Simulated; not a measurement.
# Molecular dynamics, with input and output: CH$_{4}$ (part 1 of 2)

System: CH$_{4}$ (disordered cell, 40 atoms in the cell).
Method: DFT PBE, scalar-relativistic, plane waves, PAW, no spin polarisation.

It belongs to a series of runs on one base structure; here: dynamics from the start. Figures and captions count atoms from 1; the log counts them from 0 in places.

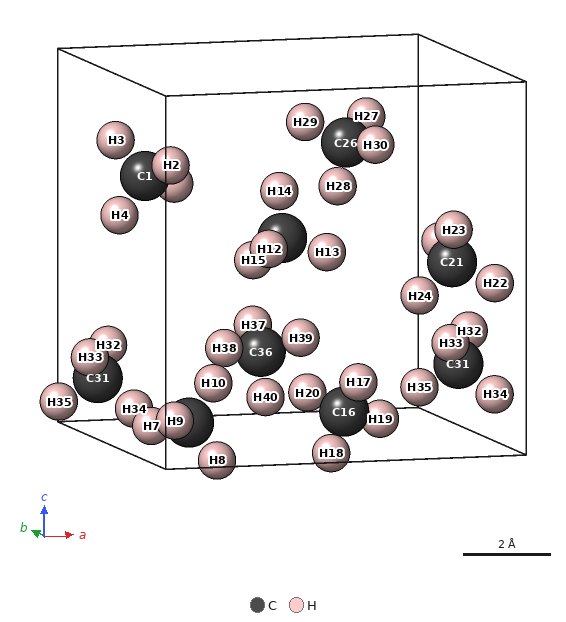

Fig. 1: The input geometry (spheres-only view of the cell of the calculation, seen slightly off an axis; atoms are numbered from 1 in the order of the input).

Results in brief

```tsv
quantity	value
outcome	finished
mean temperature over the second half	615 K
trajectory	300 steps, 150 fs
ensemble	nvt_langevin
temperature in the input	700.0 K
time step	0.5 fs
electrons treated	64
potential energy (free energy of the electrons) (last step)	−2523.2914 eV
Fermi energy (last step)	−2.852 eV
largest force (length of the vector) (last step)	4.934 eV/Å
hardware	1 thread of AMD EPYC (Zen 3), 16 GiB of memory available, shared host
wall time	11 min
peak memory	0.64 GiB
```

Notes

The input asks for low accuracy. The k-point mesh is coarse for a cell of this size, so the results may not be converged. So short a trajectory is not equilibrated. The logged temperature at the start can lie below the typed one, since it is counted over all degrees of freedom.

Input
```yaml
accuracy: low
crystal:
  lattice:
    - [8.685429, 0.0, 0.0]
    - [0.0, 8.685429, 0.0]
    - [0.0, 0.0, 8.685429]
  atoms:
    - { symbol: C, position: [0.15485331, 0.70886571, 0.68965734] }
    - { symbol: H, position: [0.19190752, 0.59538388, 0.73101984] }
    - { symbol: H, position: [0.09148162, 0.76888258, 0.78054608] }
    - { symbol: H, position: [0.07992088, 0.69415698, 0.5892627] }
    - { symbol: H, position: [0.25639608, 0.77647985, 0.65682397] }
    - { symbol: C, position: [0.12178434, 0.19050645, 0.09624581] }
    - { symbol: H, position: [0.04668243, 0.28987054, 0.07734684] }
    - { symbol: H, position: [0.19374441, 0.17200306, -0.00558264] }
    - { symbol: H, position: [0.05155899, 0.08799744, 0.11733329] }
    - { symbol: H, position: [0.19564969, 0.21213959, 0.19610794] }
    - { symbol: C, position: [0.47148625, 0.49548725, 0.53862803] }
    - { symbol: H, position: [0.40285569, 0.39013343, 0.52551213] }
    - { symbol: H, position: [0.58901294, 0.47434424, 0.49894113] }
    - { symbol: H, position: [0.47411448, 0.53014896, 0.65984689] }
    - { symbol: H, position: [0.41850247, 0.58675673, 0.4698168] }
    - { symbol: C, position: [0.62555071, 0.43556332, 0.07511124] }
    - { symbol: H, position: [0.63845498, 0.34744689, 0.16426462] }
    - { symbol: H, position: [0.57381879, 0.38404711, -0.02757656] }
    - { symbol: H, position: [0.73866174, 0.48266551, 0.04581321] }
    - { symbol: H, position: [0.5510503, 0.52778581, 0.11735495] }
    - { symbol: C, position: [0.89904043, 0.3501353, 0.47582029] }
    - { symbol: H, position: [1.00867676, 0.32107182, 0.41944863] }
    - { symbol: H, position: [0.88013736, 0.27315284, 0.57348297] }
    - { symbol: H, position: [0.80476314, 0.33602949, 0.39208002] }
    - { symbol: H, position: [0.90259413, 0.46964063, 0.51723375] }
    - { symbol: C, position: [0.72603363, 0.7545551, 0.75171077] }
    - { symbol: H, position: [0.80627545, 0.83470987, 0.80822069] }
    - { symbol: H, position: [0.71279417, 0.787347, 0.63113694] }
    - { symbol: H, position: [0.61438604, 0.75994839, 0.8102643] }
    - { symbol: H, position: [0.77233249, 0.63717757, 0.75910463] }
    - { symbol: C, position: [0.02591491, 0.71479934, 0.15228459] }
    - { symbol: H, position: [0.07983033, 0.79955793, 0.2284647] }
    - { symbol: H, position: [-0.02371517, 0.6219614, 0.22159392] }
    - { symbol: H, position: [0.11221165, 0.66752555, 0.07329092] }
    - { symbol: H, position: [-0.065342, 0.77071156, 0.08582828] }
    - { symbol: C, position: [0.53586272, 0.90778106, 0.17858305] }
    - { symbol: H, position: [0.54724303, 1.01907597, 0.23651986] }
    - { symbol: H, position: [0.42055689, 0.86143813, 0.19921215] }
    - { symbol: H, position: [0.62213014, 0.82760229, 0.22342357] }
    - { symbol: H, position: [0.55345226, 0.92328233, 0.05474816] }
basis:
  ecutwfc: 420.0
kpoints:
  mp_grid: { grid: [1, 1, 1] }
hamiltonian:
  xc: pbe
scf:
  occupations: { method: fermi_dirac, width: 0.05 }
  lower_state_search: "off"
md:
  timestep: 0.5
  n_steps: 300
  ensemble: nvt_langevin
  temperature: 700.0
  initial_velocities: maxwell_boltzmann
  seed: 857293
  friction: 0.02
```

Launch command:
```bash
dft run input.yaml --threads 1 --pin off --max-ram 3072MiB --backend cpu --events-out ev --progress --plain --runs-dir out
```

Log
```
Warning: md: disabling space-group detection — thermal motion breaks the input geometry's symmetry, so no spatial operation reduces the k-mesh or symmetrises the density; time reversal is kept, so that k and −k are solved as one point where they differ and the mesh holds both, and exact exchange and, on two spinor components, a DFT+U term hold to it where the run has them: on two components no moment then forms, and a state that bears one, which a typed moment (crystal.atoms[].spin; refused beside efield: under a hybrid functional) reaches, can lie lower, under hf by electronvolts; crystal.symmetry.detect: false (a key that needs symmetry detection or time reversal refuses this as the deck is read) with time_reversal: false beside it drops time reversal too
Engine: dft, x86_64-unknown-linux-gnu
Pseudopotentials: kind: paw
Pseudopotential: C, paw, valence charge 4, recommended cutoff 420 eV (normal), C.paw
Pseudopotential: H, paw, valence charge 1, recommended cutoff 420 eV (normal), H.paw
Functional definition: PBE
  parameter kappa = 0.804
  parameter beta = 0.06672455060314922
  exchange = pbe_x(kappa = kappa, mu = beta*pi^2/3)
  correlation = pbe_c(beta = beta)
Crystal: 40 atoms, lattice volume = 655.200 Å³
Basis set: ecut = 420 eV, 12893 PW (Γ), exchange–correlation on 120×120×120 points (8 copies of the dense FFT grid, shifted against one another)
Bands: 72, of which v1, the nominal top of the filled ones, is band 32 counted from 1 (31 counted from 0)
Symmetry: 1 space group operations
k-points: 1
Non-local potential: C, projectors of the file, l = 0: 2, l = 1: 2, l = 2: 1
Non-local potential: H, projectors of the file, l = 0: 2, l = 1: 1
PAW form: soft (Blöchl's): semilocal exchange-correlation on the pseudo side does not see the compensation charge
PAW one-centre angular grid: C, 110 points (default); XC on 64 Gauss nodes
PAW one-centre angular grid: H, 110 points (default); XC on 64 Gauss nodes
Initial density: superposition of atomic densities (neutral atoms: chi_scale 0, normalization atom), corrected by the library's trained network
Initial wavefunctions: pseudopotential atomic-orbital guess
Functional: x = pbe(κ = 0.804, μ = 0.2195149727645171), c = pbe(β = 0.06672455060314922)
SCF iter   1: F=—  HF=-2525.705629 eV  |F-HF|=—  |Δ(HF+E_count)|=         —  Δρ=1.51e-3  dr2=3.88e-2  ethr=1.77e-3  ⟨swp⟩=6.0  Hψ=347  notcnv=0  defer=30
preconditioner: auto → Resta (q_TF=auto, 1.852 Å⁻¹)  ε∞=1.7  [insulator: Δε(μ)=7.376 eV  Ē_g=13.912 eV  σ=0.050 eV  W_gap=1.00  n_scr=80 (ndim 8)  ℏωp=11.6 eV  f_vac=0.385  D(μ)=0.00/eV (n_scr^D=0)  ε∞_Penn≈1.7]
SCF iter   2: F=—  HF=-2525.718017 eV  |F-HF|=—  |Δ(HF+E_count)|=   1.24e-2  Δρ=9.51e-4  dr2=1.02e-2  ethr=6.07e-5  ⟨swp⟩=3.0  Hψ=118  notcnv=0  defer=33
SCF iter   3: F=—  HF=-2525.724292 eV  |F-HF|=—  |Δ(HF+E_count)|=   6.27e-3  Δρ=3.43e-4  dr2=1.56e-3  ethr=1.60e-5  ⟨swp⟩=2.0  Hψ=70  notcnv=0  defer=33
SCF iter   4: F=—  HF=-2525.724486 eV  |F-HF|=—  |Δ(HF+E_count)|=   1.94e-4  Δρ=1.33e-4  dr2=9.84e-5  ethr=2.43e-6  ⟨swp⟩=3.0  Hψ=78  notcnv=0  defer=33
SCF iter   5: F=—  HF=-2525.724425 eV  |F-HF|=—  |Δ(HF+E_count)|=   6.16e-5  Δρ=3.10e-5  dr2=6.86e-6  ethr=1.54e-7  ⟨swp⟩=2.0  Hψ=69  notcnv=0  defer=33
SCF iter   6: F=—  HF=-2525.724366 eV  |F-HF|=—  |Δ(HF+E_count)|=   5.86e-5  Δρ=1.07e-5  dr2=4.20e-7  ethr=1.07e-8  ⟨swp⟩=2.0  Hψ=94  notcnv=0  defer=33
SCF iter   7: F=—  HF=-2525.724366 eV  |F-HF|=—  |Δ(HF+E_count)|=   2.08e-7  Δρ=4.31e-6  dr2=1.06e-7  ethr=6.56e-10  ⟨swp⟩=2.0  Hψ=71  notcnv=0  defer=33
SCF iter   8: F=-2525.724366 eV  HF=-2525.724366 eV  |F-HF|=6.50e-9  |Δ(HF+E_count)|=   2.35e-8  Δρ=1.95e-6  dr2=1.40e-8  ethr=6.25e-11  ⟨swp⟩=5.0  Hψ=174  notcnv=0
SCF 1 converged in 8 iterations: F = -2525.724366 eV  dr2 = 1.40e-8
  greatest PAW one-centre occupation: 0.658 electrons in one spin orbital (limit 2), on the C atom at site 15 (counted from 0), in its partial waves of l = 0
md step     0: t =     0.00 fs  T =   682.5 K  F+E_penalty+E_count = -2525.72436606 eV  E_kin = 3.528798 eV  (8 SCF iters)
Initial density: handed on by an earlier stage of this run
Initial wavefunctions: those handed on with the density
iter 1 solved again at ethr=9.45e-5 eV; its pass at ethr=3.10e-3 eV (dr2=6.05e-2 eV) is discarded
SCF iter   1: F=—  HF=-2525.640668 eV  |F-HF|=—  |Δ(HF+E_count)|=         —  Δρ=3.95e-3  dr2=6.44e-2  ethr=9.45e-5  ⟨swp⟩=8.0  Hψ=384  notcnv=0
preconditioner: auto → Resta (q_TF=auto, 1.852 Å⁻¹)  ε∞=1.7  [insulator: Δε(μ)=7.288 eV  Ē_g=13.845 eV  σ=0.050 eV  W_gap=1.00  n_scr=80 (ndim 8)  ℏωp=11.6 eV  f_vac=0.396  D(μ)=0.00/eV (n_scr^D=0)  ε∞_Penn≈1.7  vacuum switching on, ρ_ref=1.4e-2 e/Å³]
SCF iter   2: F=—  HF=-2525.626027 eV  |F-HF|=—  |Δ(HF+E_count)|=   1.46e-2  Δρ=1.60e-3  dr2=6.32e-3  ethr=9.45e-5  ⟨swp⟩=5.0  Hψ=140  notcnv=0
SCF iter   3: F=—  HF=-2525.625685 eV  |F-HF|=—  |Δ(HF+E_count)|=   3.42e-4  Δρ=5.64e-4  dr2=7.73e-4  ethr=9.88e-6  ⟨swp⟩=2.0  Hψ=111  notcnv=0
SCF iter   4: F=—  HF=-2525.625715 eV  |F-HF|=—  |Δ(HF+E_count)|=   3.00e-5  Δρ=5.04e-5  dr2=9.57e-6  ethr=1.21e-6  ⟨swp⟩=3.0  Hψ=72  notcnv=0
SCF iter   5: F=—  HF=-2525.625649 eV  |F-HF|=—  |Δ(HF+E_count)|=   6.59e-5  Δρ=1.36e-5  dr2=1.16e-6  ethr=1.50e-8  ⟨swp⟩=2.0  Hψ=64  notcnv=0
SCF iter   6: F=—  HF=-2525.625649 eV  |F-HF|=—  |Δ(HF+E_count)|=   5.71e-8  Δρ=3.92e-6  dr2=9.79e-8  ethr=1.81e-9  ⟨swp⟩=2.0  Hψ=71  notcnv=0
SCF iter   7: F=-2525.625649 eV  HF=-2525.625649 eV  |F-HF|=7.99e-10  |Δ(HF+E_count)|=   1.36e-8  Δρ=6.53e-7  dr2=2.82e-9  ethr=6.25e-11  ⟨swp⟩=4.0  Hψ=164  notcnv=0
SCF 2 converged in 7 iterations: F = -2525.625649 eV  dr2 = 2.82e-9
  greatest PAW one-centre occupation: 0.660 electrons in one spin orbital (limit 2), on the C atom at site 10 (counted from 0), in its partial waves of l = 0
md step     1: t =     0.50 fs  T =   676.2 K  F+E_penalty+E_count = -2525.62564909 eV  E_kin = 3.496298 eV  (7 SCF iters)
[... from here on the SCF iterations and repeated set-up lines of each step are left out, up to the last step ...]
SCF 3 converged in 7 iterations: F = -2525.369165 eV  dr2 = 3.12e-9
md step     2: t =     1.00 fs  T =   607.7 K  F+E_penalty+E_count = -2525.36916525 eV  E_kin = 3.142255 eV  (7 SCF iters)
md step     3: t =     1.50 fs  T =   560.5 K  F+E_penalty+E_count = -2525.03346030 eV  E_kin = 2.897851 eV  (7 SCF iters)
md step     4: t =     2.00 fs  T =   498.2 K  F+E_penalty+E_count = -2524.71254972 eV  E_kin = 2.575706 eV  (7 SCF iters)
md step     5: t =     2.50 fs  T =   440.8 K  F+E_penalty+E_count = -2524.47070230 eV  E_kin = 2.278949 eV  (5 SCF iters)
md step     6: t =     3.00 fs  T =   422.0 K  F+E_penalty+E_count = -2524.32201528 eV  E_kin = 2.181810 eV  (5 SCF iters)
md step     7: t =     3.50 fs  T =   421.1 K  F+E_penalty+E_count = -2524.28281470 eV  E_kin = 2.177392 eV  (5 SCF iters)
md step     8: t =     4.00 fs  T =   436.5 K  F+E_penalty+E_count = -2524.34504188 eV  E_kin = 2.256996 eV  (5 SCF iters)
md step     9: t =     4.50 fs  T =   453.0 K  F+E_penalty+E_count = -2524.47768332 eV  E_kin = 2.342114 eV  (5 SCF iters)
md step    10: t =     5.00 fs  T =   478.7 K  F+E_penalty+E_count = -2524.62574441 eV  E_kin = 2.475143 eV  (7 SCF iters)
md step    11: t =     5.50 fs  T =   501.2 K  F+E_penalty+E_count = -2524.74781188 eV  E_kin = 2.591336 eV  (5 SCF iters)
md step    12: t =     6.00 fs  T =   536.7 K  F+E_penalty+E_count = -2524.82241021 eV  E_kin = 2.774767 eV  (5 SCF iters)
md step    13: t =     6.50 fs  T =   545.8 K  F+E_penalty+E_count = -2524.81939279 eV  E_kin = 2.822068 eV  (5 SCF iters)
md step    14: t =     7.00 fs  T =   528.1 K  F+E_penalty+E_count = -2524.72772086 eV  E_kin = 2.730399 eV  (5 SCF iters)
md step    15: t =     7.50 fs  T =   519.7 K  F+E_penalty+E_count = -2524.58132376 eV  E_kin = 2.687236 eV  (5 SCF iters)
md step    16: t =     8.00 fs  T =   482.7 K  F+E_penalty+E_count = -2524.43368769 eV  E_kin = 2.495929 eV  (5 SCF iters)
md step    17: t =     8.50 fs  T =   475.4 K  F+E_penalty+E_count = -2524.35112068 eV  E_kin = 2.457959 eV  (5 SCF iters)
md step    18: t =     9.00 fs  T =   508.7 K  F+E_penalty+E_count = -2524.39229194 eV  E_kin = 2.630072 eV  (5 SCF iters)
md step    19: t =     9.50 fs  T =   541.8 K  F+E_penalty+E_count = -2524.56854247 eV  E_kin = 2.801482 eV  (5 SCF iters)
md step    20: t =    10.00 fs  T =   564.8 K  F+E_penalty+E_count = -2524.82660878 eV  E_kin = 2.920430 eV  (7 SCF iters)
md step    21: t =    10.50 fs  T =   608.6 K  F+E_penalty+E_count = -2525.06950269 eV  E_kin = 3.146564 eV  (5 SCF iters)
md step    22: t =    11.00 fs  T =   637.6 K  F+E_penalty+E_count = -2525.21145314 eV  E_kin = 3.296472 eV  (5 SCF iters)
md step    23: t =    11.50 fs  T =   668.9 K  F+E_penalty+E_count = -2525.22398786 eV  E_kin = 3.458406 eV  (5 SCF iters)
md step    24: t =    12.00 fs  T =   657.5 K  F+E_penalty+E_count = -2525.12483886 eV  E_kin = 3.399574 eV  (5 SCF iters)
md step    25: t =    12.50 fs  T =   637.7 K  F+E_penalty+E_count = -2524.95814706 eV  E_kin = 3.297293 eV  (5 SCF iters)
md step    26: t =    13.00 fs  T =   588.1 K  F+E_penalty+E_count = -2524.76927118 eV  E_kin = 3.040901 eV  (5 SCF iters)
md step    27: t =    13.50 fs  T =   584.6 K  F+E_penalty+E_count = -2524.60347898 eV  E_kin = 3.022366 eV  (5 SCF iters)
md step    28: t =    14.00 fs  T =   567.2 K  F+E_penalty+E_count = -2524.48729909 eV  E_kin = 2.932615 eV  (5 SCF iters)
md step    29: t =    14.50 fs  T =   547.8 K  F+E_penalty+E_count = -2524.43708091 eV  E_kin = 2.832238 eV  (5 SCF iters)
md step    30: t =    15.00 fs  T =   558.7 K  F+E_penalty+E_count = -2524.44173919 eV  E_kin = 2.888795 eV  (7 SCF iters)
md step    31: t =    15.50 fs  T =   552.7 K  F+E_penalty+E_count = -2524.47326641 eV  E_kin = 2.857783 eV  (5 SCF iters)
md step    32: t =    16.00 fs  T =   571.5 K  F+E_penalty+E_count = -2524.52251769 eV  E_kin = 2.954838 eV  (5 SCF iters)
md step    33: t =    16.50 fs  T =   568.7 K  F+E_penalty+E_count = -2524.55699704 eV  E_kin = 2.940556 eV  (5 SCF iters)
md step    34: t =    17.00 fs  T =   548.3 K  F+E_penalty+E_count = -2524.54079176 eV  E_kin = 2.834971 eV  (5 SCF iters)
md step    35: t =    17.50 fs  T =   542.1 K  F+E_penalty+E_count = -2524.47680741 eV  E_kin = 2.802923 eV  (5 SCF iters)
md step    36: t =    18.00 fs  T =   518.8 K  F+E_penalty+E_count = -2524.38386262 eV  E_kin = 2.682185 eV  (5 SCF iters)
md step    37: t =    18.50 fs  T =   517.9 K  F+E_penalty+E_count = -2524.28775929 eV  E_kin = 2.677632 eV  (5 SCF iters)
md step    38: t =    19.00 fs  T =   501.0 K  F+E_penalty+E_count = -2524.21611037 eV  E_kin = 2.590487 eV  (5 SCF iters)
md step    39: t =    19.50 fs  T =   461.6 K  F+E_penalty+E_count = -2524.19384988 eV  E_kin = 2.386626 eV  (5 SCF iters)
md step    40: t =    20.00 fs  T =   472.3 K  F+E_penalty+E_count = -2524.23229989 eV  E_kin = 2.441789 eV  (7 SCF iters)
md step    41: t =    20.50 fs  T =   523.8 K  F+E_penalty+E_count = -2524.31157432 eV  E_kin = 2.708186 eV  (5 SCF iters)
```
